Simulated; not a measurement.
Run report: C2H9NSi, molecular dynamics (part 1 of 3)

- system: C2H9NSi
- method: RKS B3LYP/STO-3G

It belongs to a series of runs on one base structure; here: dynamics from the start. Figures and captions count atoms from 1; the log counts them from 0 in places.

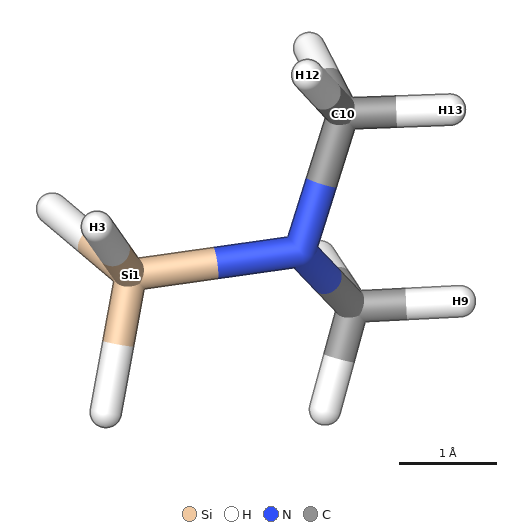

Figure 1. The structure as given in the input (stick view, seen at a tilt; atoms are numbered from 1 in the order of the input).

### Input file
```yaml
crystal:
  periodic: [false, false, false]
  atoms:
    - { symbol: Si, position_ang: [0.013992, -0.063696, -0.001387] }
    - { symbol: H, position_ang: [0.277726, -0.080457, 1.418182] }
    - { symbol: H, position_ang: [1.205064, 0.279049, -0.74245] }
    - { symbol: H, position_ang: [-1.001715, 0.938793, -0.271048] }
    - { symbol: "N", position_ang: [-0.467016, -1.710363, -0.482291] }
    - { symbol: C, position_ang: [-1.629061, -2.267072, 0.286951] }
    - { symbol: H, position_ang: [-1.425989, -2.185556, 1.369494] }
    - { symbol: H, position_ang: [-2.59824, -1.76043, 0.078731] }
    - { symbol: H, position_ang: [-1.756147, -3.33755, 0.039502] }
    - { symbol: C, position_ang: [-0.698191, -1.881224, -1.955154] }
    - { symbol: H, position_ang: [-1.59568, -1.346684, -2.34015] }
    - { symbol: H, position_ang: [0.182877, -1.513787, -2.510551] }
    - { symbol: H, position_ang: [-0.828719, -2.954924, -2.186629] }
basis:
  gaussian: { orbitals: STO-3G }
hamiltonian:
  xc: b3lyp
md:
  timestep: 0.25
  n_steps: 166
  ensemble: nve
  temperature: 400.0
  initial_velocities: maxwell_boltzmann
  seed: 879498
```

Launch command:
```bash
dft run input.yaml --threads 1 --pin off --max-ram 2048MiB --backend cpu --events-out ev --progress --plain --runs-dir out
```

### What the program printed
```
Engine: dft, x86_64-unknown-linux-gnu
Functional definition: B3LYP
  parameter a0 = 0.2
  parameter ax = 0.72
  parameter ac = 0.81
  exchange = (1 - a0 - ax)*slater_x + ax*b88_x + a0*exact_x
  correlation = (1 - ac)*vwn_rpa_c + ac*lyp_c
474 factors; integrals over basis functions are off by at most 1.3e-5 eV
mean field evaluation 1: about -11450.8472 eV, gradient 2.0e1 eV
mean field evaluation 2: about -11451.0197 eV, gradient 2.0e1 eV
mean field evaluation 4: about -11452.1268 eV, gradient 2.7e-1 eV
mean field evaluation 8: about -11452.0606 eV, gradient 2.4e-2 eV
mean field -11452.06062518 eV, -420.8554654899 hartree, gradient 1.9e-5 eV, S^2 0.000000; 0 other end points of the search recorded, 0 dependent functions left out
the calculation of the forces begins
reference -11452.06081413 eV, -420.8554724338 hartree; 21, 21 occupied and 12, 12 virtual orbitals, 474 factors
md step     0: t =     0.00 fs  T =   400.0 K  F+E_penalty+E_count = -11452.06062518 eV  E_kin = 0.568744 eV  conserved = -11451.49188119 eV  (21 SCF iters)
these checks for a lower state are left out or cut short: starts, cluster_reference, orbital_swaps, neighbouring_geometries, increment
474 factors; integrals over basis functions are off by at most 1.3e-5 eV
mean field evaluation 16: about -11452.0567 eV, gradient 3.0e-4 eV
mean field -11452.05667572 eV, -420.8553203500 hartree, gradient 2.1e-5 eV, S^2 0.000000; 0 other end points of the search recorded, 0 dependent functions left out
the calculation of the forces begins
reference -11452.05686461 eV, -420.8553272916 hartree; 21, 21 occupied and 12, 12 virtual orbitals, 474 factors
md step     1: t =     0.25 fs  T =   397.2 K  F+E_penalty+E_count = -11452.05667572 eV  E_kin = 0.564808 eV  conserved = -11451.49186807 eV  (18 SCF iters)
[... from here on the SCF iterations and repeated set-up lines of each step are left out, up to the last step ...]
md step     2: t =     0.50 fs  T =   389.2 K  F+E_penalty+E_count = -11452.04517975 eV  E_kin = 0.553354 eV  conserved = -11451.49182549 eV  (18 SCF iters)
md step     3: t =     0.75 fs  T =   376.3 K  F+E_penalty+E_count = -11452.02682251 eV  E_kin = 0.535066 eV  conserved = -11451.49175656 eV  (18 SCF iters)
md step     4: t =     1.00 fs  T =   359.4 K  F+E_penalty+E_count = -11452.00270656 eV  E_kin = 0.511040 eV  conserved = -11451.49166694 eV  (18 SCF iters)
md step     5: t =     1.25 fs  T =   339.5 K  F+E_penalty+E_count = -11451.97426010 eV  E_kin = 0.482695 eV  conserved = -11451.49156461 eV  (18 SCF iters)
md step     6: t =     1.50 fs  T =   317.6 K  F+E_penalty+E_count = -11451.94311097 eV  E_kin = 0.451652 eV  conserved = -11451.49145893 eV  (18 SCF iters)
md step     7: t =     1.75 fs  T =   295.1 K  F+E_penalty+E_count = -11451.91093852 eV  E_kin = 0.419579 eV  conserved = -11451.49135962 eV  (18 SCF iters)
md step     8: t =     2.00 fs  T =   272.9 K  F+E_penalty+E_count = -11451.87932015 eV  E_kin = 0.388044 eV  conserved = -11451.49127594 eV  (18 SCF iters)
md step     9: t =     2.25 fs  T =   252.0 K  F+E_penalty+E_count = -11451.84958944 eV  E_kin = 0.358375 eV  conserved = -11451.49121431 eV  (18 SCF iters)
md step    10: t =     2.50 fs  T =   233.2 K  F+E_penalty+E_count = -11451.82272869 eV  E_kin = 0.331550 eV  conserved = -11451.49117890 eV  (18 SCF iters)
md step    11: t =     2.75 fs  T =   216.7 K  F+E_penalty+E_count = -11451.79930543 eV  E_kin = 0.308135 eV  conserved = -11451.49117050 eV  (18 SCF iters)
md step    12: t =     3.00 fs  T =   202.7 K  F+E_penalty+E_count = -11451.77946162 eV  E_kin = 0.288276 eV  conserved = -11451.49118528 eV  (19 SCF iters)
md step    13: t =     3.25 fs  T =   191.1 K  F+E_penalty+E_count = -11451.76295992 eV  E_kin = 0.271741 eV  conserved = -11451.49121917 eV  (18 SCF iters)
md step    14: t =     3.50 fs  T =   181.5 K  F+E_penalty+E_count = -11451.74926436 eV  E_kin = 0.258000 eV  conserved = -11451.49126444 eV  (19 SCF iters)
md step    15: t =     3.75 fs  T =   173.3 K  F+E_penalty+E_count = -11451.73765508 eV  E_kin = 0.246342 eV  conserved = -11451.49131339 eV  (19 SCF iters)
md step    16: t =     4.00 fs  T =   166.0 K  F+E_penalty+E_count = -11451.72734917 eV  E_kin = 0.235991 eV  conserved = -11451.49135865 eV  (18 SCF iters)
md step    17: t =     4.25 fs  T =   159.1 K  F+E_penalty+E_count = -11451.71761565 eV  E_kin = 0.226221 eV  conserved = -11451.49139492 eV  (18 SCF iters)
md step    18: t =     4.50 fs  T =   152.2 K  F+E_penalty+E_count = -11451.70786740 eV  E_kin = 0.216450 eV  conserved = -11451.49141745 eV  (20 SCF iters)
md step    19: t =     4.75 fs  T =   145.1 K  F+E_penalty+E_count = -11451.69772881 eV  E_kin = 0.206304 eV  conserved = -11451.49142453 eV  (19 SCF iters)
md step    20: t =     5.00 fs  T =   137.6 K  F+E_penalty+E_count = -11451.68706861 eV  E_kin = 0.195652 eV  conserved = -11451.49141613 eV  (19 SCF iters)
md step    21: t =     5.25 fs  T =   129.8 K  F+E_penalty+E_count = -11451.67600353 eV  E_kin = 0.184610 eV  conserved = -11451.49139371 eV  (19 SCF iters)
md step    22: t =     5.50 fs  T =   122.0 K  F+E_penalty+E_count = -11451.66487564 eV  E_kin = 0.173515 eV  conserved = -11451.49136016 eV  (22 SCF iters)
md step    23: t =     5.75 fs  T =   114.6 K  F+E_penalty+E_count = -11451.65420784 eV  E_kin = 0.162889 eV  conserved = -11451.49131924 eV  (20 SCF iters)
md step    24: t =     6.00 fs  T =   107.9 K  F+E_penalty+E_count = -11451.64464406 eV  E_kin = 0.153369 eV  conserved = -11451.49127532 eV  (19 SCF iters)
md step    25: t =     6.25 fs  T =   102.4 K  F+E_penalty+E_count = -11451.63688002 eV  E_kin = 0.145647 eV  conserved = -11451.49123290 eV  (19 SCF iters)
md step    26: t =     6.50 fs  T =    98.7 K  F+E_penalty+E_count = -11451.63159049 eV  E_kin = 0.140394 eV  conserved = -11451.49119638 eV  (16 SCF iters)
md step    27: t =     6.75 fs  T =    97.2 K  F+E_penalty+E_count = -11451.62935908 eV  E_kin = 0.138189 eV  conserved = -11451.49116960 eV  (16 SCF iters)
md step    28: t =     7.00 fs  T =    98.1 K  F+E_penalty+E_count = -11451.63061610 eV  E_kin = 0.139461 eV  conserved = -11451.49115537 eV  (16 SCF iters)
md step    29: t =     7.25 fs  T =   101.6 K  F+E_penalty+E_count = -11451.63559070 eV  E_kin = 0.144435 eV  conserved = -11451.49115593 eV  (16 SCF iters)
md step    30: t =     7.50 fs  T =   107.7 K  F+E_penalty+E_count = -11451.64427923 eV  E_kin = 0.153108 eV  conserved = -11451.49117163 eV  (17 SCF iters)
md step    31: t =     7.75 fs  T =   116.2 K  F+E_penalty+E_count = -11451.65643641 eV  E_kin = 0.165234 eV  conserved = -11451.49120196 eV  (15 SCF iters)
md step    32: t =     8.00 fs  T =   126.8 K  F+E_penalty+E_count = -11451.67158620 eV  E_kin = 0.180342 eV  conserved = -11451.49124462 eV  (19 SCF iters)
md step    33: t =     8.25 fs  T =   139.1 K  F+E_penalty+E_count = -11451.68905521 eV  E_kin = 0.197759 eV  conserved = -11451.49129658 eV  (19 SCF iters)
md step    34: t =     8.50 fs  T =   152.4 K  F+E_penalty+E_count = -11451.70802241 eV  E_kin = 0.216669 eV  conserved = -11451.49135388 eV  (19 SCF iters)
md step    35: t =     8.75 fs  T =   166.1 K  F+E_penalty+E_count = -11451.72758241 eV  E_kin = 0.236170 eV  conserved = -11451.49141210 eV  (19 SCF iters)
md step    36: t =     9.00 fs  T =   179.6 K  F+E_penalty+E_count = -11451.74681600 eV  E_kin = 0.255349 eV  conserved = -11451.49146671 eV  (19 SCF iters)
md step    37: t =     9.25 fs  T =   192.2 K  F+E_penalty+E_count = -11451.76486264 eV  E_kin = 0.273349 eV  conserved = -11451.49151344 eV  (18 SCF iters)
md step    38: t =     9.50 fs  T =   203.6 K  F+E_penalty+E_count = -11451.78098862 eV  E_kin = 0.289440 eV  conserved = -11451.49154860 eV  (18 SCF iters)
md step    39: t =     9.75 fs  T =   213.2 K  F+E_penalty+E_count = -11451.79464611 eV  E_kin = 0.303077 eV  conserved = -11451.49156936 eV  (19 SCF iters)
md step    40: t =    10.00 fs  T =   220.8 K  F+E_penalty+E_count = -11451.80551774 eV  E_kin = 0.313944 eV  conserved = -11451.49157401 eV  (18 SCF iters)
md step    41: t =    10.25 fs  T =   226.5 K  F+E_penalty+E_count = -11451.81354266 eV  E_kin = 0.321980 eV  conserved = -11451.49156232 eV  (19 SCF iters)
md step    42: t =    10.50 fs  T =   230.3 K  F+E_penalty+E_count = -11451.81891971 eV  E_kin = 0.327384 eV  conserved = -11451.49153559 eV  (19 SCF iters)
md step    43: t =    10.75 fs  T =   232.5 K  F+E_penalty+E_count = -11451.82208543 eV  E_kin = 0.330589 eV  conserved = -11451.49149682 eV  (18 SCF iters)
md step    44: t =    11.00 fs  T =   233.6 K  F+E_penalty+E_count = -11451.82366576 eV  E_kin = 0.332215 eV  conserved = -11451.49145033 eV  (18 SCF iters)
md step    45: t =    11.25 fs  T =   234.2 K  F+E_penalty+E_count = -11451.82440452 eV  E_kin = 0.333003 eV  conserved = -11451.49140186 eV  (19 SCF iters)
md step    46: t =    11.50 fs  T =   234.7 K  F+E_penalty+E_count = -11451.82507329 eV  E_kin = 0.333716 eV  conserved = -11451.49135759 eV  (18 SCF iters)
md step    47: t =    11.75 fs  T =   235.6 K  F+E_penalty+E_count = -11451.82637384 eV  E_kin = 0.335050 eV  conserved = -11451.49132365 eV  (22 SCF iters)
md step    48: t =    12.00 fs  T =   237.4 K  F+E_penalty+E_count = -11451.82884407 eV  E_kin = 0.337540 eV  conserved = -11451.49130450 eV  (19 SCF iters)
md step    49: t =    12.25 fs  T =   240.2 K  F+E_penalty+E_count = -11451.83278376 eV  E_kin = 0.341481 eV  conserved = -11451.49130288 eV  (18 SCF iters)
md step    50: t =    12.50 fs  T =   244.0 K  F+E_penalty+E_count = -11451.83820995 eV  E_kin = 0.346890 eV  conserved = -11451.49131970 eV  (18 SCF iters)
md step    51: t =    12.75 fs  T =   248.6 K  F+E_penalty+E_count = -11451.84484914 eV  E_kin = 0.353496 eV  conserved = -11451.49135290 eV  (19 SCF iters)
md step    52: t =    13.00 fs  T =   253.7 K  F+E_penalty+E_count = -11451.85217047 eV  E_kin = 0.360772 eV  conserved = -11451.49139822 eV  (19 SCF iters)
md step    53: t =    13.25 fs  T =   258.8 K  F+E_penalty+E_count = -11451.85945298 eV  E_kin = 0.368004 eV  conserved = -11451.49144940 eV  (19 SCF iters)
md step    54: t =    13.50 fs  T =   263.3 K  F+E_penalty+E_count = -11451.86587910 eV  E_kin = 0.374379 eV  conserved = -11451.49150009 eV  (19 SCF iters)
md step    55: t =    13.75 fs  T =   266.6 K  F+E_penalty+E_count = -11451.87063761 eV  E_kin = 0.379094 eV  conserved = -11451.49154389 eV  (18 SCF iters)
md step    56: t =    14.00 fs  T =   268.3 K  F+E_penalty+E_count = -11451.87302529 eV  E_kin = 0.381450 eV  conserved = -11451.49157537 eV  (18 SCF iters)
md step    57: t =    14.25 fs  T =   267.9 K  F+E_penalty+E_count = -11451.87253336 eV  E_kin = 0.380943 eV  conserved = -11451.49159059 eV  (19 SCF iters)
md step    58: t =    14.50 fs  T =   265.4 K  F+E_penalty+E_count = -11451.86891021 eV  E_kin = 0.377323 eV  conserved = -11451.49158751 eV  (18 SCF iters)
md step    59: t =    14.75 fs  T =   260.7 K  F+E_penalty+E_count = -11451.86219471 eV  E_kin = 0.370629 eV  conserved = -11451.49156615 eV  (19 SCF iters)
md step    60: t =    15.00 fs  T =   254.0 K  F+E_penalty+E_count = -11451.85271806 eV  E_kin = 0.361190 eV  conserved = -11451.49152825 eV  (19 SCF iters)
md step    61: t =    15.25 fs  T =   245.9 K  F+E_penalty+E_count = -11451.84107626 eV  E_kin = 0.349599 eV  conserved = -11451.49147724 eV  (19 SCF iters)
md step    62: t =    15.50 fs  T =   236.8 K  F+E_penalty+E_count = -11451.82807596 eV  E_kin = 0.336658 eV  conserved = -11451.49141778 eV  (19 SCF iters)
md step    63: t =    15.75 fs  T =   227.4 K  F+E_penalty+E_count = -11451.81465951 eV  E_kin = 0.323304 eV  conserved = -11451.49135516 eV  (19 SCF iters)
md step    64: t =    16.00 fs  T =   218.4 K  F+E_penalty+E_count = -11451.80181758 eV  E_kin = 0.310522 eV  conserved = -11451.49129588 eV  (19 SCF iters)
md step    65: t =    16.25 fs  T =   210.5 K  F+E_penalty+E_count = -11451.79049310 eV  E_kin = 0.299248 eV  conserved = -11451.49124530 eV  (19 SCF iters)
md step    66: t =    16.50 fs  T =   204.2 K  F+E_penalty+E_count = -11451.78149160 eV  E_kin = 0.290283 eV  conserved = -11451.49120848 eV  (19 SCF iters)
md step    67: t =    16.75 fs  T =   199.9 K  F+E_penalty+E_count = -11451.77540092 eV  E_kin = 0.284212 eV  conserved = -11451.49118898 eV  (19 SCF iters)
md step    68: t =    17.00 fs  T =   197.9 K  F+E_penalty+E_count = -11451.77253207 eV  E_kin = 0.281343 eV  conserved = -11451.49118925 eV  (19 SCF iters)
md step    69: t =    17.25 fs  T =   198.1 K  F+E_penalty+E_count = -11451.77288395 eV  E_kin = 0.281674 eV  conserved = -11451.49120949 eV  (19 SCF iters)
md step    70: t =    17.50 fs  T =   200.4 K  F+E_penalty+E_count = -11451.77613895 eV  E_kin = 0.284890 eV  conserved = -11451.49124849 eV  (19 SCF iters)
md step    71: t =    17.75 fs  T =   204.2 K  F+E_penalty+E_count = -11451.78168605 eV  E_kin = 0.290384 eV  conserved = -11451.49130247 eV  (21 SCF iters)
md step    72: t =    18.00 fs  T =   209.1 K  F+E_penalty+E_count = -11451.78867367 eV  E_kin = 0.297307 eV  conserved = -11451.49136688 eV  (19 SCF iters)
md step    73: t =    18.25 fs  T =   214.3 K  F+E_penalty+E_count = -11451.79608269 eV  E_kin = 0.304646 eV  conserved = -11451.49143632 eV  (19 SCF iters)
md step    74: t =    18.50 fs  T =   218.9 K  F+E_penalty+E_count = -11451.80281479 eV  E_kin = 0.311310 eV  conserved = -11451.49150483 eV  (17 SCF iters)
md step    75: t =    18.75 fs  T =   222.4 K  F+E_penalty+E_count = -11451.80778830 eV  E_kin = 0.316222 eV  conserved = -11451.49156646 eV  (19 SCF iters)
md step    76: t =    19.00 fs  T =   223.9 K  F+E_penalty+E_count = -11451.81003349 eV  E_kin = 0.318418 eV  conserved = -11451.49161573 eV  (19 SCF iters)
md step    77: t =    19.25 fs  T =   223.0 K  F+E_penalty+E_count = -11451.80877992 eV  E_kin = 0.317132 eV  conserved = -11451.49164814 eV  (19 SCF iters)
md step    78: t =    19.50 fs  T =   219.3 K  F+E_penalty+E_count = -11451.80352888 eV  E_kin = 0.311869 eV  conserved = -11451.49166024 eV  (19 SCF iters)
md step    79: t =    19.75 fs  T =   212.7 K  F+E_penalty+E_count = -11451.79410620 eV  E_kin = 0.302456 eV  conserved = -11451.49165032 eV  (18 SCF iters)
md step    80: t =    20.00 fs  T =   203.3 K  F+E_penalty+E_count = -11451.78068937 eV  E_kin = 0.289071 eV  conserved = -11451.49161840 eV  (19 SCF iters)
md step    81: t =    20.25 fs  T =   191.5 K  F+E_penalty+E_count = -11451.76380609 eV  E_kin = 0.272240 eV  conserved = -11451.49156641 eV  (19 SCF iters)
md step    82: t =    20.50 fs  T =   177.8 K  F+E_penalty+E_count = -11451.74430183 eV  E_kin = 0.252804 eV  conserved = -11451.49149830 eV  (19 SCF iters)
md step    83: t =    20.75 fs  T =   163.1 K  F+E_penalty+E_count = -11451.72327643 eV  E_kin = 0.231857 eV  conserved = -11451.49141960 eV  (19 SCF iters)
md step    84: t =    21.00 fs  T =   148.2 K  F+E_penalty+E_count = -11451.70199382 eV  E_kin = 0.210656 eV  conserved = -11451.49133734 eV  (19 SCF iters)
md step    85: t =    21.25 fs  T =   134.0 K  F+E_penalty+E_count = -11451.68177087 eV  E_kin = 0.190512 eV  conserved = -11451.49125910 eV  (19 SCF iters)
md step    86: t =    21.50 fs  T =   121.4 K  F+E_penalty+E_count = -11451.66385711 eV  E_kin = 0.172665 eV  conserved = -11451.49119226 eV  (19 SCF iters)
md step    87: t =    21.75 fs  T =   111.2 K  F+E_penalty+E_count = -11451.64931829 eV  E_kin = 0.158175 eV  conserved = -11451.49114307 eV  (19 SCF iters)
md step    88: t =    22.00 fs  T =   104.0 K  F+E_penalty+E_count = -11451.63893852 eV  E_kin = 0.147823 eV  conserved = -11451.49111578 eV  (19 SCF iters)
md step    89: t =    22.25 fs  T =    99.9 K  F+E_penalty+E_count = -11451.63315359 eV  E_kin = 0.142042 eV  conserved = -11451.49111209 eV  (19 SCF iters)
md step    90: t =    22.50 fs  T =    99.1 K  F+E_penalty+E_count = -11451.63202422 eV  E_kin = 0.140893 eV  conserved = -11451.49113100 eV  (19 SCF iters)
md step    91: t =    22.75 fs  T =   101.3 K  F+E_penalty+E_count = -11451.63525206 eV  E_kin = 0.144083 eV  conserved = -11451.49116898 eV  (19 SCF iters)
md step    92: t =    23.00 fs  T =   106.2 K  F+E_penalty+E_count = -11451.64223487 eV  E_kin = 0.151014 eV  conserved = -11451.49122072 eV  (20 SCF iters)
md step    93: t =    23.25 fs  T =   113.1 K  F+E_penalty+E_count = -11451.65215129 eV  E_kin = 0.160872 eV  conserved = -11451.49127961 eV  (20 SCF iters)
md step    94: t =    23.50 fs  T =   121.5 K  F+E_penalty+E_count = -11451.66406369 eV  E_kin = 0.172725 eV  conserved = -11451.49133895 eV  (23 SCF iters)
md step    95: t =    23.75 fs  T =   130.6 K  F+E_penalty+E_count = -11451.67702435 eV  E_kin = 0.185632 eV  conserved = -11451.49139261 eV  (19 SCF iters)
```

Timing: the B3LYP/STO-3G dynamics run behind this (13 atoms in its input) took 3.1 min of wall time on one thread of Intel Xeon 6975P-C (Granite Rapids), with a peak memory of 0.11 GiB. The host was shared, so the time is rough. The program was a development build.
